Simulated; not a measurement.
# Infrared and Raman lines of YSb

YSb in the cubic space group F4̄3m; a = 6.792 Å. The modes were computed with LDA by linear response (a plane-wave cutoff of 420 eV and 8 × 8 × 8 k-points), at the computed lattice constants. Each line is drawn with a width of 12 cm⁻¹, chosen for the plot; the lines are those of transverse modes, and the longitudinal ones of polar modes lie higher.

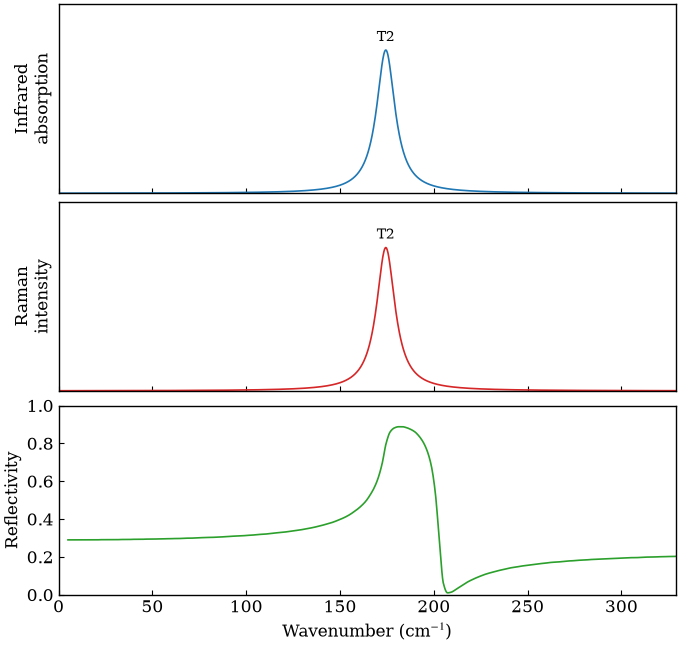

With two atoms in the primitive cell there are 3 optical modes. The two transverse ones lie at 174.4 cm⁻¹; the longitudinal one is lifted by its electric field. The crystal lacks a centre of inversion, which lets a mode appear in both spectra: 174 cm⁻¹. The vibrations raise the dielectric constant from 8.13 (electrons alone) to 11.10. By the Lyddane–Sachs–Teller relation the longitudinal partner of the single infrared mode then lies at 204 cm⁻¹. More than 80 % of the light is reflected from about 175 to 195 cm⁻¹: the reststrahlen band. The reflectivity treats each mode as an oscillator whose damping is assumed to be 2 % of its frequency.

This is a hypothetical crystal: its structure was drawn up for calculations, not measured.

The run (DFPT phonons and Raman tensors, LDA, YSb, 2 atoms, k-mesh 8×8×8, cutoff 420 eV) took 87 s on 4 threads of Arm Neoverse V2, shared host.
